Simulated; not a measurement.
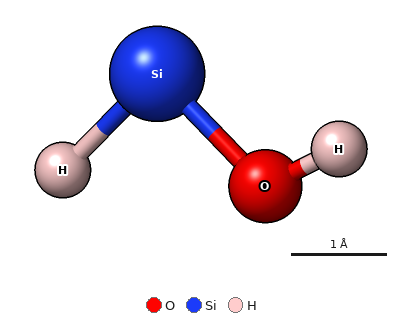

*The input geometry (ball-and-stick view, seen at a tilt).*

Run report: SiH2O, geometry relaxation

SiH2O, SMILES O[SiH], computed with RHF-MP2, frozen core/def2-TZVP.

The program's output
```
The last accepted step is kept in [file] (removed where the run ends without a failure and the disk answers)
Engine: dft, x86_64-unknown-linux-gnu
Functional definition: HF
  exchange = exact_x
  correlation = 0
these checks for a lower state are left out or cut short: cluster_reference
570 factors; integrals over basis functions are off by at most 3.3e-4 eV
mean field evaluation 1: about -9929.4347 eV, gradient 3.6e1 eV
mean field evaluation 2: about -9929.4354 eV, gradient 3.6e1 eV
mean field evaluation 4: about -9931.8408 eV, gradient 2.2e0 eV
mean field evaluation 8: about -9931.8668 eV, gradient 1.6e-4 eV
mean field -9931.86683287 eV, -364.9893740469 hartree, gradient 1.1e-6 eV, S^2 0.000000; 0 other end points of the search recorded, 0 dependent functions left out; unrestricted orbitals would lower it
6 core orbitals not correlated: weight in the atoms' cores, before any rotation towards them, 1.000 or more for the frozen orbitals, at most 0.000 for the correlated occupied ones
reference -9931.86683287 eV, -364.9893740469 hartree; 6, 6 occupied and 68, 68 virtual orbitals, 570 factors
second order -9.31216546 eV of doubles, -0.00000000 eV of singles
the calculation of the forces begins
relax step   1: F+E_penalty+E_count = -9941.17899834 eV  Δ(F+E_penalty+E_count) = +0.000e0 eV  max|allowed force component| = 7.798e-1 eV/Å  Δτ_max = 0.0000 Å  (34 SCF iters, accepted)
these checks for a lower state are left out or cut short: starts, cluster_reference, orbital_swaps, neighbouring_geometries, increment
570 factors; integrals over basis functions are off by at most 3.3e-4 eV
mean field evaluation 16: about -9931.9107 eV, gradient 2.7e-2 eV
mean field -9931.91072988 eV, -364.9909872324 hartree, gradient 1.4e-6 eV, S^2 0.000000; 0 other end points of the search recorded, 0 dependent functions left out; unrestricted orbitals would lower it
6 core orbitals not correlated: weight in the atoms' cores, before any rotation towards them, 1.000 or more for the frozen orbitals, at most 0.000 for the correlated occupied ones
reference -9931.91072988 eV, -364.9909872324 hartree; 6, 6 occupied and 68, 68 virtual orbitals, 570 factors
second order -9.28971311 eV of doubles, -0.00000000 eV of singles
the calculation of the forces begins
relax step   2: F+E_penalty+E_count = -9941.20044300 eV  Δ(F+E_penalty+E_count) = -2.144e-2 eV  max|allowed force component| = 4.689e-1 eV/Å  Δτ_max = 0.0251 Å  (33 SCF iters, accepted)
these checks for a lower state are left out or cut short: starts, cluster_reference, orbital_swaps, neighbouring_geometries, increment
570 factors; integrals over basis functions are off by at most 3.2e-4 eV
mean field -9931.93505454 eV, -364.9918811469 hartree, gradient 1.3e-6 eV, S^2 0.000000; 0 other end points of the search recorded, 0 dependent functions left out; unrestricted orbitals would lower it
6 core orbitals not correlated: weight in the atoms' cores, before any rotation towards them, 1.000 or more for the frozen orbitals, at most 0.000 for the correlated occupied ones
reference -9931.93505454 eV, -364.9918811469 hartree; 6, 6 occupied and 68, 68 virtual orbitals, 570 factors
second order -9.27036708 eV of doubles, -0.00000000 eV of singles
the calculation of the forces begins
relax step   3: F+E_penalty+E_count = -9941.20542162 eV  Δ(F+E_penalty+E_count) = -4.979e-3 eV  max|allowed force component| = 6.984e-2 eV/Å  Δτ_max = 0.0097 Å  (33 SCF iters, accepted)
these checks for a lower state are left out or cut short: starts, cluster_reference, orbital_swaps, neighbouring_geometries, increment
570 factors; integrals over basis functions are off by at most 3.3e-4 eV
mean field evaluation 32: about -9931.9379 eV, gradient 5.9e-1 eV
mean field -9931.93965939 eV, -364.9920503720 hartree, gradient 1.5e-6 eV, S^2 0.000000; 0 other end points of the search recorded, 0 dependent functions left out; unrestricted orbitals would lower it
6 core orbitals not correlated: weight in the atoms' cores, before any rotation towards them, 1.000 or more for the frozen orbitals, at most 0.000 for the correlated occupied ones
reference -9931.93965939 eV, -364.9920503720 hartree; 6, 6 occupied and 68, 68 virtual orbitals, 570 factors
second order -9.26616274 eV of doubles, -0.00000000 eV of singles
the calculation of the forces begins
relax step   4: F+E_penalty+E_count = -9941.20582212 eV  Δ(F+E_penalty+E_count) = -4.005e-4 eV  max|allowed force component| = 5.227e-2 eV/Å  Δτ_max = 0.0083 Å  (33 SCF iters, accepted)
these checks for a lower state are left out or cut short: starts, cluster_reference, orbital_swaps, neighbouring_geometries, increment
570 factors; integrals over basis functions are off by at most 3.2e-4 eV
mean field -9931.93960105 eV, -364.9920482283 hartree, gradient 1.3e-6 eV, S^2 0.000000; 0 other end points of the search recorded, 0 dependent functions left out; unrestricted orbitals would lower it
6 core orbitals not correlated: weight in the atoms' cores, before any rotation towards them, 1.000 or more for the frozen orbitals, at most 0.000 for the correlated occupied ones
reference -9931.93960105 eV, -364.9920482283 hartree; 6, 6 occupied and 68, 68 virtual orbitals, 570 factors
second order -9.26572833 eV of doubles, -0.00000000 eV of singles
the calculation of the forces begins
relax step   5: F+E_penalty+E_count = -9941.20532938 eV  Δ(F+E_penalty+E_count) = +4.927e-4 eV  max|allowed force component| = 6.073e-2 eV/Å  Δτ_max = 0.0166 Å  (34 SCF iters, rejected (line search))
these checks for a lower state are left out or cut short: starts, cluster_reference, orbital_swaps, neighbouring_geometries, increment
570 factors; integrals over basis functions are off by at most 3.2e-4 eV
mean field -9931.94011122 eV, -364.9920669767 hartree, gradient 1.7e-6 eV, S^2 0.000000; 0 other end points of the search recorded, 0 dependent functions left out; unrestricted orbitals would lower it
6 core orbitals not correlated: weight in the atoms' cores, before any rotation towards them, 1.000 or more for the frozen orbitals, at most 0.000 for the correlated occupied ones
reference -9931.94011122 eV, -364.9920669767 hartree; 6, 6 occupied and 68, 68 virtual orbitals, 570 factors
second order -9.26584782 eV of doubles, -0.00000000 eV of singles
the calculation of the forces begins
relax step   6: F+E_penalty+E_count = -9941.20595904 eV  Δ(F+E_penalty+E_count) = -1.369e-4 eV  max|allowed force component| = 4.315e-4 eV/Å  Δτ_max = 0.0036 Å  (31 SCF iters, accepted)
these checks for a lower state are left out or cut short: cluster_reference
570 factors; integrals over basis functions are off by at most 3.2e-4 eV
mean field evaluation 64: about -9931.9391 eV, gradient 4.1e-1 eV
```

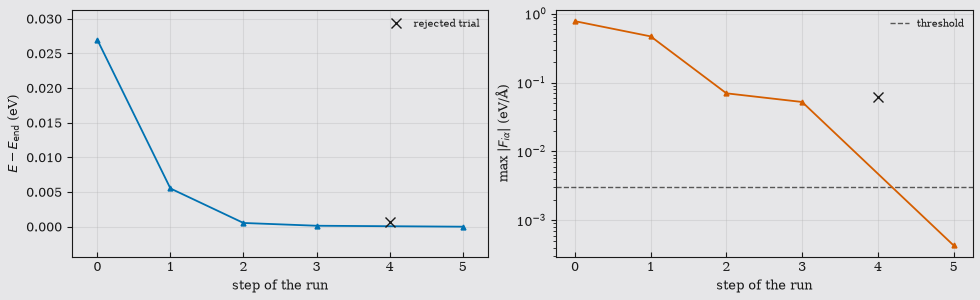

*Progress of the relaxation, step by step (the first geometry is step 0 here and step 1 in the log).*

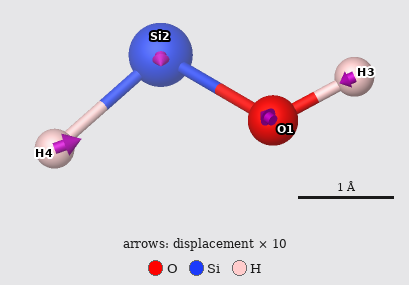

*The starting structure with the displacements as pink arrows, magnified 10 times (ball-and-stick view, seen at a tilt). The two geometries are laid on each other by the best rigid fit.*

The atom that moves furthest after the best rigid fit is H4 (0.030 Å). By element the largest moves are H 0.030 Å, O 0.020 Å, Si 0.016 Å. Among the contacts that change: Si2–H4 1.554 → 1.517 Å, O1–Si2 1.695 → 1.664 Å, O1–H3 0.977 → 0.966 Å. The energy falls by 0.027 eV in 5 geometry steps. Largest force component: 0.78 eV/Å at the start, 0.00043 eV/Å at the end. The line search rejected the trial step at point 4 (counted from 0) and went back. (Atoms are counted from 1 in the order of the input.)

```
mean field -9931.94011122 eV, -364.9920669767 hartree, gradient 1.7e-6 eV, S^2 0.000000; 1 other end points of the search recorded, 0 dependent functions left out; unrestricted orbitals would lower it
6 core orbitals not correlated: weight in the atoms' cores, before any rotation towards them, 1.000 or more for the frozen orbitals, at most 0.000 for the correlated occupied ones
reference -9931.94011122 eV, -364.9920669767 hartree; 6, 6 occupied and 68, 68 virtual orbitals, 570 factors
second order -9.26584782 eV of doubles, -0.00000000 eV of singles
the calculation of the forces begins
Total energy: -9941.20595904 eV, -365.3325806032 hartree
Atom 0 at     0.062405    -0.765527     0.217436 Å, force     0.000414    -0.000432    -0.000012 eV/Å
Atom 1 at     0.228997     0.865781    -0.064849 Å, force     0.000060     0.000043    -0.000112 eV/Å
Atom 2 at     0.741076    -1.118811     0.806774 Å, force    -0.000295     0.000169     0.000100 eV/Å
Atom 3 at    -0.977077     0.958357    -0.979661 Å, force    -0.000178     0.000219     0.000025 eV/Å
Dipole moment:     0.184367    -0.073927     0.154617 e Å
Checks for a lower state left out: cluster_reference
```

Trajectory as extended XYZ (Å, eV, eV/Å), 6 frames, from step=1 to step=6
```
4
Properties=species:S:1:pos:R:3:forces:R:3 step=1 energy=-9941.17900
O     0.0589   -0.7852    0.2203    0.4440   0.6483   0.1647
Si    0.2394    0.8771   -0.0601   -0.5288  -0.7798  -0.1974
H     0.7529   -1.1263    0.8170   -0.3569   0.1711  -0.3045
H    -0.9958    0.9742   -0.9975    0.4417  -0.0396   0.3371
4
Properties=species:S:1:pos:R:3:forces:R:3 step=2 energy=-9941.20044
O     0.0575   -0.7787    0.2159    0.1817   0.4492   0.0273
Si    0.2325    0.8709   -0.0642   -0.1677  -0.4689  -0.0060
H     0.7453   -1.1150    0.8101   -0.1091   0.0163  -0.0886
H    -0.9799    0.9626   -0.9820    0.0951   0.0034   0.0673
4
Properties=species:S:1:pos:R:3:forces:R:3 step=3 energy=-9941.20542
O     0.0556   -0.7705    0.2191    0.0485   0.0698  -0.0007
Si    0.2283    0.8623   -0.0629   -0.0033  -0.0326  -0.0006
H     0.7451   -1.1115    0.8034   -0.0206  -0.0428   0.0115
H    -0.9737    0.9595   -0.9799   -0.0245   0.0055  -0.0101
4
Properties=species:S:1:pos:R:3:forces:R:3 step=4 energy=-9941.20582
O     0.0602   -0.7652    0.2203   -0.0139   0.0523  -0.0394
Si    0.2279    0.8672   -0.0644    0.0238  -0.0482   0.0242
H     0.7423   -1.1193    0.8040    0.0204  -0.0098   0.0311
H    -0.9750    0.9571   -0.9801   -0.0304   0.0057  -0.0158
4
Properties=species:S:1:pos:R:3:forces:R:3 step=5 energy=-9941.20533 accepted=F
O     0.0697   -0.7678    0.2069   -0.0069  -0.0324   0.0607
Si    0.2315    0.8641   -0.0680   -0.0071   0.0369   0.0053
H     0.7348   -1.1161    0.8154    0.0015  -0.0007  -0.0479
H    -0.9806    0.9597   -0.9746    0.0125  -0.0038  -0.0182
4
Properties=species:S:1:pos:R:3:forces:R:3 step=6 energy=-9941.20596
O     0.0624   -0.7655    0.2174    0.0004  -0.0004   0.0000
Si    0.2290    0.8658   -0.0648    0.0001   0.0000  -0.0001
H     0.7411   -1.1188    0.8068   -0.0003   0.0002   0.0001
H    -0.9771    0.9584   -0.9797   -0.0002   0.0002   0.0000
```

This output came from the following input.

Input file
```yaml
crystal:
  periodic: [false, false, false]
  atoms:
    - { symbol: O, position_ang: [0.05892, -0.785243, 0.220259] }
    - { symbol: Si, position_ang: [0.23945, 0.877093, -0.060076] }
    - { symbol: H, position_ang: [0.752869, -1.126271, 0.817011] }
    - { symbol: H, position_ang: [-0.995839, 0.974221, -0.997494] }
basis:
  gaussian: { orbitals: def2-TZVP }
hamiltonian:
  xc: hf
output:
  forces: true
correlation:
  method: mp2
relax:
  f_tol: 0.003
  max_steps: 120
```

Run as:
```bash
dft run input.yaml --threads 1 --pin off --max-ram 2560MiB --backend cpu --events-out ev --progress --plain --runs-dir out
```

Summary

- outcome: converged
- total energy: −9941.2060 eV
- mean-field energy: −9931.9401 eV
- largest force (length of the vector) at the end: 0.001 eV/Å
- hardware: 1 thread of Intel Xeon (Granite Rapids), 32 GiB of memory available, shared host
- wall time: 4.8 s
- peak memory: 0.14 GiB
